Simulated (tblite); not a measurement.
# C$_{2}$H$_{6}$Se$_{2}$Zn: energy and gradient calculation

C$_{2}$H$_{6}$Se$_{2}$Zn (Zn(SeMe)2), computed with GFN1-xTB, R-SCC (tblite 0.8.0).

The geometry comes from this level: GFN2-xTB.

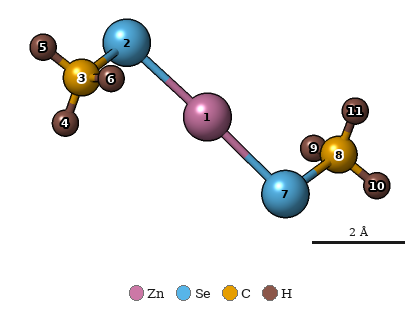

**Figure 1.** The structure as given in the input (ball-and-stick view, seen at a tilt; atoms are numbered from 1 in the order of the input). Sticks mark near contacts.

### Input (xtb_job.py)
```python
import json
import numpy as np
from tblite.interface import Calculator

symbols = ["Zn", "Se", "C", "H", "H", "H", "Se", "C", "H", "H", "H"]
numbers = np.array([30, 34, 6, 1, 1, 1, 34, 6, 1, 1, 1])
positions = np.array([
    [-0.085420, -0.016070, 0.018100],
    [-0.112920, -0.182400, 2.412220],
    [0.896960, -1.864760, 2.615340],
    [0.365130, -2.674820, 2.123980],
    [0.954990, -2.052240, 3.684060],
    [1.895570, -1.746650, 2.204100],
    [-0.096160, 0.075540, -2.380400],
    [-0.855630, 1.880010, -2.622790],
    [-1.854590, 1.918500, -2.197590],
    [-0.901920, 2.044550, -3.695690],
    [-0.206010, 2.618340, -2.161340],
]) / 0.5291772  # angstrom to bohr

calc = Calculator("GFN1-xTB", numbers, positions, charge=0, uhf=0)
calc.set("verbosity", 0)
result = calc.singlepoint()

print(f"Total energy: {result.get('energy') * 27.211386:.8f} eV")
eps = np.atleast_2d(result.get("orbital-energies")) * 27.211386
occ = np.atleast_2d(result.get("orbital-occupations"))
filled = occ.sum(axis=0) if eps.shape[0] == 1 else occ[0]
homo = np.nonzero(filled > 0.5)[0].max()
print(f"HOMO {eps[0, homo]:.4f} eV")
if homo + 1 < eps.shape[1]:
    print(f"LUMO {eps[0, homo + 1]:.4f} eV, gap {eps[0, homo + 1] - eps[0, homo]:.4f} eV")
mu = result.get("dipole") * 2.541746
print(f"Dipole moment: {np.linalg.norm(mu):.4f} D, components " + " ".join(f"{c:.4f}" for c in mu))
q = result.get("charges")
g = result.get("gradient")
print("atom     charge      dE/dx        dE/dy        dE/dz   (Eh/bohr)")
for i, s in enumerate(symbols):
    print(f"{s:<2}{i + 1:<3} {q[i]:9.4f} {g[i, 0]:12.7f} {g[i, 1]:12.7f} {g[i, 2]:12.7f}")
print(f"gradient norm {np.linalg.norm(g):.6f} Eh/bohr")
out = {k: np.asarray(result.get(k)).tolist() for k in ("energy", "gradient", "charges", "dipole", "orbital-energies", "orbital-occupations")}
out.update(symbols=symbols, positions=(positions * 0.529177210903).tolist())
json.dump(out, open("results.json", "w"))
```

Run as:
```bash
python xtb_job.py
```

### What the program printed
```
Total energy: -407.80731027 eV
HOMO -9.8186 eV
LUMO -6.1905 eV, gap 3.6281 eV
Dipole moment: 0.1212 D, components 0.0847 0.0867 -0.0024
atom     charge      dE/dx        dE/dy        dE/dz   (Eh/bohr)
Zn1      0.2112    0.0003189    0.0005459    0.0000751
Se2     -0.0766   -0.0010965    0.0010248    0.0102641
C 3     -0.0886    0.0033731   -0.0058921    0.0021387
H 4      0.0179   -0.0031877    0.0011201   -0.0016846
H 5      0.0239   -0.0000725   -0.0000149    0.0021133
H 6      0.0180    0.0005119    0.0034066   -0.0014387
Se7     -0.0766    0.0008471   -0.0015687   -0.0104038
C 8     -0.0886   -0.0026349    0.0062298   -0.0022449
H 9      0.0178   -0.0010214   -0.0032228    0.0015474
H 10     0.0238    0.0000512   -0.0000361   -0.0019773
H 11     0.0179    0.0029108   -0.0015928    0.0016108
gradient norm 0.019619 Eh/bohr
```

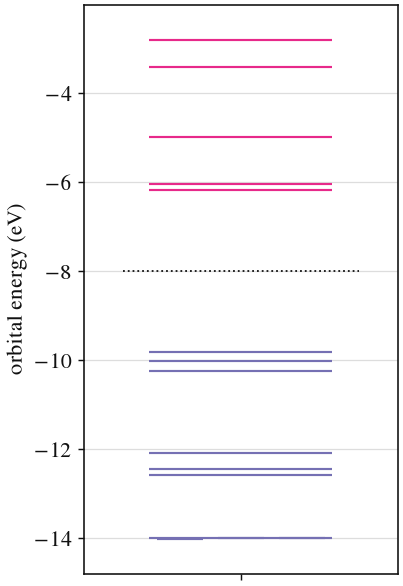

**Figure 2.** Orbital energies near the frontier; the dotted line parts filled from empty levels, and levels within 0.02 eV of each other stand side by side. Highest filled −9.82 eV, lowest empty −6.19 eV, 3.63 eV apart.

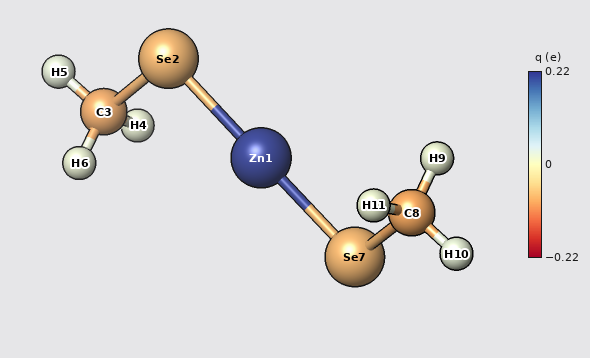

**Figure 3.** Mulliken charges, as the colour of each atom (ball-and-stick view, seen at a tilt; atoms are numbered from 1 in the order of the input). By element: Zn +0.21, Se −0.08, C −0.09 and H +0.02 e.

### Summary

```tsv
quantity	value
outcome	converged
total energy	−14.986642 hartree
basis functions	42
largest force	0.543 eV/Å
HOMO	−9.82 eV
LUMO	−6.19 eV
dipole moment	0.12 D
hardware	1 thread of Intel Xeon (Granite Rapids), 64 GiB of memory available, shared host
peak memory	0.068 GiB
```

Run time: the tblite run behind this (11 atoms in its input) took 0.1 s of wall time on one thread of Intel Xeon 6975P-C (Granite Rapids). The machine was shared with other jobs, which can slow a run.
